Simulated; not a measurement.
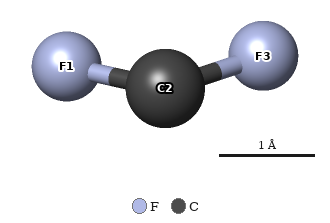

Fig. 1: The structure (ball-and-stick view, seen at an oblique angle; atoms are numbered from 1 in the order of the input).

**Single-point calculation of CF₂**

System: CF₂.
Method: MP2/aug-cc-pVDZ, RHF.

The program's output:
```
Functional definition: HF
  name "HF"
  exchange = exact_x
  correlation = 0
658 factors; integrals over basis functions are off by at most 6.0e-4 eV
mean field evaluation 1: about -6439.0665 eV, gradient 2.8e1 eV
mean field evaluation 2: about -6439.0676 eV, gradient 2.8e1 eV
mean field evaluation 4: about -6440.6253 eV, gradient 2.7e0 eV
mean field evaluation 8: about -6440.6617 eV, gradient 2.9e-4 eV
mean field -6440.66174531 eV, -236.6899535028 hartree, gradient 2.9e-6 eV, S^2 0.000000; 0 other end points of the search recorded, 0 dependent functions left out; unrestricted orbitals would lower it
mean field evaluation 16: about -6440.6755 eV, gradient 1.9e-1 eV
3 core orbitals not correlated: weight in the atoms' cores, before any rotation towards them, 1.000 or more for the frozen orbitals, at most 0.000 for the correlated occupied ones
reference -6440.66174531 eV, -236.6899535028 hartree; 9, 9 occupied and 57, 57 virtual orbitals, 658 factors
second order -14.14933410 eV of doubles, -0.00000000 eV of singles
Total energy: -6454.81107941 eV, -237.2099319403 hartree
```

This output came from the following input.

The input:
```yaml
crystal:
  periodic: [false, false, false]
  atoms:
    - {symbol: F, position_ang: [0.776940, -0.076740, -0.741120]}
    - {symbol: C, position_ang: [1.877200, 0.261400, -1.353480]}
    - {symbol: F, position_ang: [1.608110, 1.376860, -1.963870]}
basis:
  gaussian:
    orbitals: aug-cc-pVDZ
correlation:
  method: mp2
  frozen_orbitals: {C: 1, F: 1}
```

Launch command:
```bash
dft run job.yaml --threads 1 --pin off --max-ram 2610MiB --events-out events.jsonl --progress --plain --runs-dir runs
```

Results in brief:

```csv
quantity,value
outcome,converged
total energy,−237.209932 hartree
SCF energy,−236.689954 hartree
MP2 energy,−237.209932 hartree
correlation energy,−0.519978 hartree
basis functions,69
SCF solution under orbital rotations,stable within restricted orbitals
hardware,"1 thread of Intel Xeon @ 2.50GHz (Skylake/Cascade Lake), 189 GiB of memory available, shared host"
wall time,1.8 s
peak memory,0.11 GiB
```
